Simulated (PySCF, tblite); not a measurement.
# C₃H₅FGeO₂: geometry, infrared bands and NMR shifts

Aim: predict the infrared bands and NMR shifts of C₃H₅FGeO₂ (`COC1=[C](F)[GeH2][O]1`).

The runs use tblite 0.8.0 and PySCF 2.14.0, with density-fitted response routines of our own; the level of theory stands in each step. All values are computed, except where a source is named. Atoms count from 0, in the outputs and in this text.

## 1. The starting structure

12 atoms, charge 0, multiplicity 1; geometry from: force field or distance geometry start.

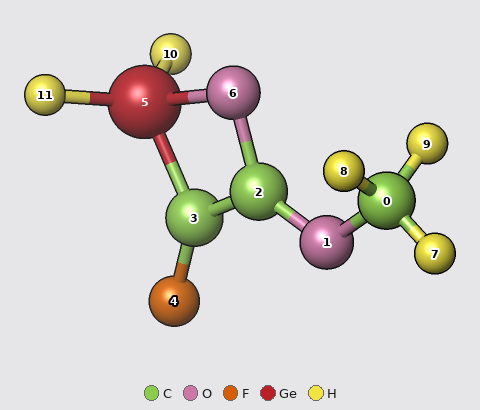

The starting geometry (carbon green, oxygen pink, fluorine orange, germanium red, hydrogen yellow), atoms numbered; sticks join atoms by distance.

## 2. Relaxing the molecule with GFN2-xTB

Job settings and geometry (Å):

```
{"job": {"kind": "relax", "xc": "GFN2-xTB", "basis": "xTB"}, "charge": 0, "multiplicity": 1}
C      2.341900     0.353400     0.177500
O      1.326300    -0.628800    -0.009700
C     -0.010400    -0.301100     0.003500
C     -1.142500    -1.084400    -0.163000
F     -1.326100    -2.421100    -0.344800
Ge    -2.288100     0.301900     0.002900
O     -0.685900     0.983000     0.156500
H      3.338300    -0.120400     0.149100
H      2.209900     0.850200     1.164500
H      2.265000     1.111100    -0.628400
H     -2.965100     0.671800    -1.339200
H     -3.062100     0.283600     1.349300
```

Launch:

```
OMP_NUM_THREADS=1 python probes_run.py task.json out
```

This one command runs all jobs of the session in turn.

Output:

```text
step      E/eV     max force
  0    -644.54533    3.699
  1    -644.91581    1.763
  2    -645.03985    1.043
  3    -645.15827    1.048
  4    -645.21626    0.782
  5    -645.28888    0.876
  6    -645.33509    0.831
  7    -645.38773    0.658
  8    -645.42154    0.448
  9    -645.44096    0.430
 10    -645.45495    0.359
 11    -645.46629    0.345
 12    -645.47509    0.288
 13    -645.48074    0.201
 14    -645.48458    0.160
 15    -645.48807    0.161
 16    -645.49130    0.143
 17    -645.49426    0.133
 18    -645.49769    0.195
 19    -645.50277    0.287
 20    -645.51003    0.339
 21    -645.51722    0.284
 22    -645.52211    0.160
 23    -645.52528    0.111
 24    -645.52678    0.082
 25    -645.52762    0.057
 26    -645.52796    0.034
 27    -645.52806    0.021
 28    -645.52812    0.021
 29    -645.52820    0.022
 30    -645.52829    0.024
 31    -645.52834    0.019
 32    -645.52837    0.011
 33    -645.52839    0.009
```

Step by step: (not every step is listed)

```
step  energy from step 0 (eV)  largest force (eV/Å)
   0                   0.0000                3.6986
   1                  -0.3705                1.7631
   2                  -0.4945                1.0426
   3                  -0.6129                1.0483
   4                  -0.6709                0.7816
   5                  -0.7435                0.8765
   6                  -0.7898                0.8308
   7                  -0.8424                0.6581
   8                  -0.8762                0.4476
  10                  -0.9096                0.3592
  12                  -0.9298                0.2882
  14                  -0.9393                0.1599
  16                  -0.9460                0.1434
  18                  -0.9524                0.1948
  20                  -0.9647                0.3394
  22                  -0.9768                0.1600
  24                  -0.9814                0.0819
  26                  -0.9826                0.0341
  28                  -0.9828                0.0215
  29                  -0.9829                0.0217
  30                  -0.9830                0.0238
  31                  -0.9830                0.0192
  32                  -0.9830                0.0114
  33                  -0.9831                0.0094
```

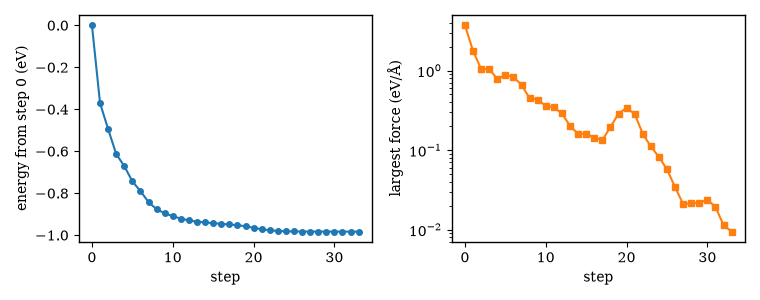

Energy and force, step by step.

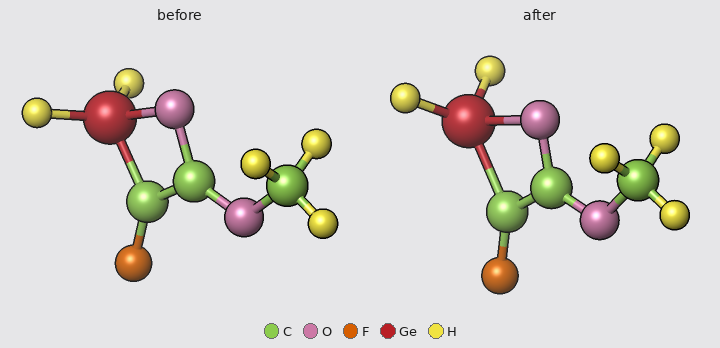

The geometry before (left) and after (right).

Distances of close pairs at the start and the end, largest changes first:

```
   bond  before (Å)  after (Å)  change (Å)
 Ge5–O6       1.748      1.896      +0.148
 C3–Ge5       1.806      1.929      +0.123
  C2–O6       1.459      1.360      -0.099
  O1–C2       1.376      1.321      -0.055
Ge5–H11       1.553      1.510      -0.044
  C2–C3       1.387      1.348      -0.039
Ge5–H10       1.548      1.510      -0.038
  C0–H8       1.113      1.092      -0.020
```

The next job starts from the end point, and lists it.

## 3. Infrared spectrum with GFN2-xTB

Job settings and geometry (Å):

```
{"job": {"kind": "ir", "xc": "GFN2-xTB", "basis": "xTB"}, "charge": 0, "multiplicity": 1}
C      2.155655     0.397837     0.178338
O      1.290388    -0.709476    -0.013714
C     -0.004116    -0.446502    -0.021978
C     -1.056568    -1.273986    -0.178267
F     -1.079951    -2.611623    -0.370781
Ge    -2.253168     0.228614    -0.005034
O     -0.459626     0.823790     0.144180
H      3.163858    -0.009632     0.153903
H      1.963035     0.876494     1.141275
H      2.023417     1.133811    -0.618053
H     -2.827279     0.972107    -1.186783
H     -2.914447     0.617880     1.295016
```

Output:

```text
mode    cm-1     km/mol
  1      90.5      8.33
  2      94.5      0.81
  3     137.2      0.39
  4     170.8      1.56
  5     213.3      0.12
  6     237.8     13.52
  7     368.2     67.96
  8     401.6     24.95
  9     408.0     39.22
 10     504.8     12.71
 11     544.1     22.81
 12     572.7     74.71
 13     611.8     20.51
 14     665.3      3.81
 15     784.0    285.46
 16     887.2      3.70
 17    1072.2     58.21
 18    1122.8      1.57
 19    1128.3    167.37
 20    1163.4    306.11
 21    1283.0    288.82
 22    1394.2      9.98
 23    1446.6      8.71
 24    1465.0     12.76
 25    1682.1    257.72
 26    1884.2    188.83
 27    1952.7    504.39
 28    2967.9     19.75
 29    2979.6     19.30
 30    3037.6      9.51
```

Which atoms move in the most intense modes:

```
cm⁻¹  km/mol                               atoms
 573    74.7                    C2 61 %, O6 14 %
 784   285.5                  H11 47 %, H10 47 %
1128   167.4  H7 22 %, C3 14 %, C2 14 %, O6 13 %
1163   306.1  C3 30 %, H7 14 %, C2 13 %, F4 11 %
1283   288.8                    C2 55 %, O1 21 %
1682   257.7                    C2 52 %, C3 42 %
1884   188.8                  H11 49 %, H10 49 %
1953   504.4                  H10 49 %, H11 49 %
```

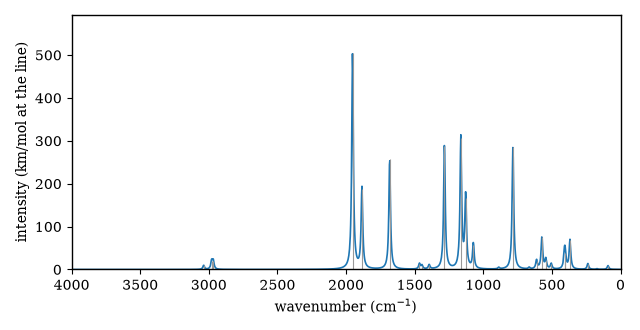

The infrared spectrum from these modes, unscaled. Lines are broadened to a width of 14 cm⁻¹ (Lorentzian).

## 4. NMR shieldings: PBE0/pcSseg-1

Settings changed since step 3:

```diff
@@ -1,2 +1,2 @@
-{"job": {"kind": "ir", "xc": "GFN2-xTB", "basis": "xTB"}, "charge": 0, "multiplicity": 1}
+{"job": {"kind": "nmr", "xc": "PBE0", "basis": "pcSseg-1"}, "charge": 0, "multiplicity": 1}
 C      2.155655     0.397837     0.178338
```

Method: GIAO PBE0/pcSseg-1 NMR shielding, non-relativistic, gas phase.

Output:

```text
coarse grid: 50976 points
cycle   1  E = -2443.4721253207  dE =  5.676e-01  |g| = 1.210e+00  |ddm| = 3.408e+00
cycle   2  E = -2443.1724633287  dE =  2.997e-01  |g| = 1.736e+00  |ddm| = 1.733e+00
cycle   3  E = -2443.6203448168  dE = -4.479e-01  |g| = 3.425e-01  |ddm| = 1.271e+00
cycle   4  E = -2443.6411734156  dE = -2.083e-02  |g| = 1.202e-01  |ddm| = 3.286e-01
cycle   5  E = -2443.6438037442  dE = -2.630e-03  |g| = 2.852e-02  |ddm| = 1.137e-01
cycle   6  E = -2443.6439422451  dE = -1.385e-04  |g| = 8.467e-03  |ddm| = 2.822e-02
cycle   7  E = -2443.6439513408  dE = -9.096e-06  |g| = 1.504e-03  |ddm| = 6.701e-03
final grid: 107544 points
cycle   8  E = -2443.6439827871  dE =  5.331e-07  |g| = 2.198e-03  |ddm| = 3.530e-03
cycle   9  E = -2443.6439810841  dE =  1.703e-06  |g| = 3.585e-03  |ddm| = 4.863e-03
cycle  10  E = -2443.6439838436  dE = -2.759e-06  |g| = 4.397e-04  |ddm| = 2.986e-03
cycle  11  E = -2443.6439838830  dE = -3.939e-08  |g| = 6.709e-05  |ddm| = 3.525e-04
cycle  12  E = -2443.6439838837  dE = -6.971e-10  |g| = 1.280e-05  |ddm| = 6.018e-05
converged SCF energy = -2443.6439838837

GIAO shielding tensors (ppm)
atom      isotropic    diamagn.    paramagn.     s11        s22        s33       span
  0 C      132.375     244.860    -112.485    104.349    112.325    180.451     76.102
  1 O      220.505     395.653    -175.149    121.790    259.091    280.632    158.842
  2 C       22.984     254.524    -231.540    -47.172     54.515     61.607    108.779
  3 C       63.472     250.843    -187.372     20.037     66.990    103.389     83.352
  4 F      370.571     470.374     -99.803    349.366    362.268    400.081     50.715
  5 Ge    1343.570    2757.255   -1413.685   1270.624   1326.524   1433.563    162.939
  6 O      251.546     402.788    -151.243    177.809    266.988    309.840    132.031
  7 H       27.877      27.975      -0.098     24.023     25.941     33.667      9.644
  8 H       27.645      29.510      -1.865     23.650     25.883     33.401      9.751
  9 H       27.637      29.601      -1.965     23.635     25.887     33.387      9.752
 10 H       25.762      28.268      -2.506     19.472     20.965     36.847     17.375
 11 H       25.762      28.238      -2.477     19.472     20.967     36.846     17.374
```

It took 68 s on 1 thread of Intel Xeon at 2.50GHz, shared host; peak memory 0.75 GiB.

The references, computed at this level on geometries of the same kind, shield at (ppm): ¹H TMS 31.72, ¹³C TMS 186.9, ¹⁹F CFCl3 170.9, ¹⁷O H2O 336.1, ⁷³Ge GeMe4 1331. Their shielding less the atom's gives the shift. The references are single molecules in the gas phase, so shifts against H2O, NH3, PH3, H3PO4 or CFCl3 are not on the usual liquid scales and can be off by tens of ppm. Atoms listed in one row are averaged.

```
     atoms                                                   environment  σ (ppm)  δ (ppm)
        C2                                  alkene carbon bearing oxygen     23.0    163.9
        C3                 β carbon of an enol-ether or enamine type C=C     63.5    123.5
        C0                                     methyl carbon bonded to O    132.4     54.6
  H10, H11  hydrogen on a germanium bonded to C, O, in a 4-membered ring    25.76     5.96
H7, H8, H9                       hydrogen on a methyl carbon bonded to O    27.72     4.00
        O1                                                  ether oxygen    220.5    115.6
        O6                  oxygen bonded to C, Ge, in a 4-membered ring    251.5     84.5
        F4                                              vinylic fluorine    370.6   -199.6
       Ge5           germanium bonded to C, O, 2 H, in a 4-membered ring     1344      -13
```

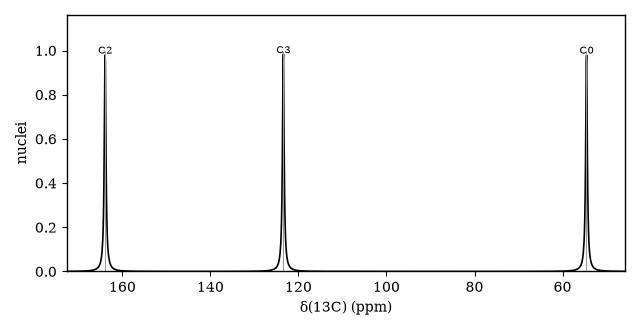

¹³C lines at the computed shifts, without couplings. Lines are broadened to a width of 0.44 ppm (Lorentzian).

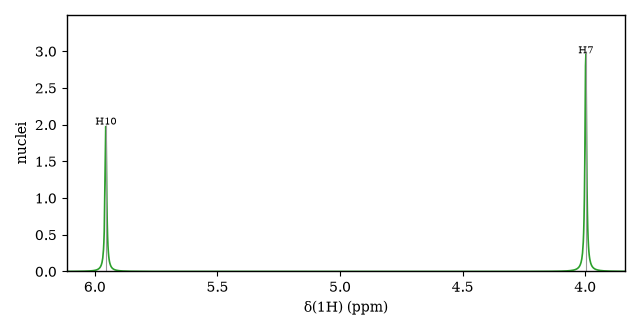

¹H lines at the computed shifts, without couplings. Lines are broadened to a width of 0.01 ppm (Lorentzian).

The run also stored atomic charges by several schemes (e):

```
atoms  Mulliken    IAO  Hirshfeld  ESP fit
   C0     -0.02  -0.21      -0.03    -0.23
   O1     -0.46  -0.31      -0.10    -0.22
   C2      0.49   0.37       0.11     0.53
   C3     -0.09  -0.13      -0.11    -0.45
   F4     -0.27  -0.26      -0.11    -0.08
  Ge5      0.63   0.84       0.43     0.77
   O6     -0.65  -0.60      -0.24    -0.52
```

Hirshfeld charges:

```
atom  value (e)
  C0      -0.03
  O1      -0.10
  C2       0.11
  C3      -0.11
  F4      -0.11
 Ge5       0.43
  O6      -0.24
  H7       0.06
  H8       0.05
  H9       0.05
 H10      -0.05
 H11      -0.05
```

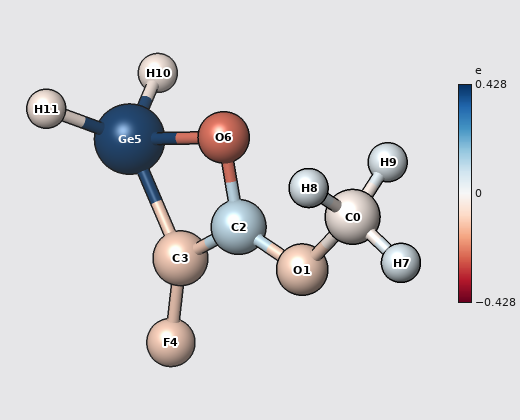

Hirshfeld charges, as colours on the atoms.

Mayer bond orders: C0–O1 0.87, O1–C2 1.09, C2–C3 1.46, C3–F4 0.94, C3–Ge5 1.02, Ge5–O6 0.66, O6–C2 1.04.

Ring of atoms C2, C3, Ge5, O6: NICS(0) -11.9, NICS(1) -2.3, NICS(1)zz 0.4 ppm (means of both faces).

## 5. Results

```
                                                              quantity                   value
                             strongest single infrared mode (GFN2-xTB)   1953 cm⁻¹, 504 km/mol
                                          zero-point energy (GFN2-xTB)           44.7 kcal/mol
                                ¹³C shifts against TMS (PBE0/pcSseg-1)  163.9, 123.5, 54.6 ppm
¹H shifts against TMS (PBE0/pcSseg-1, means over atoms taken as alike)          5.96, 4.00 ppm
                                ¹⁷O shifts against H2O (PBE0/pcSseg-1)         115.6, 84.5 ppm
                              ¹⁹F shifts against CFCl3 (PBE0/pcSseg-1)              -199.6 ppm
                             ⁷³Ge shifts against GeMe4 (PBE0/pcSseg-1)                 -13 ppm
```

The optimisation took 33 steps and gained 0.983 eV; among the close pairs (by a distance rule), Ge5–O6 changed most, from 1.748 to 1.896 Å. No mode is imaginary among the 30: a minimum at this level. The strongest single mode, at 1953 cm⁻¹, moves mainly H10 and H11. GFN2-xTB is a fitted tight-binding method: band positions and strengths are rough. Its intensities can rank the bands wrongly. C2 (alkene carbon bearing oxygen) lies farthest downfield among carbon, at 163.9 ppm; an sp2 carbon further deshielded by the attached heteroatom. Spin-orbit coupling is left out, which matters for shieldings and couplings at and beside the heavy atoms.
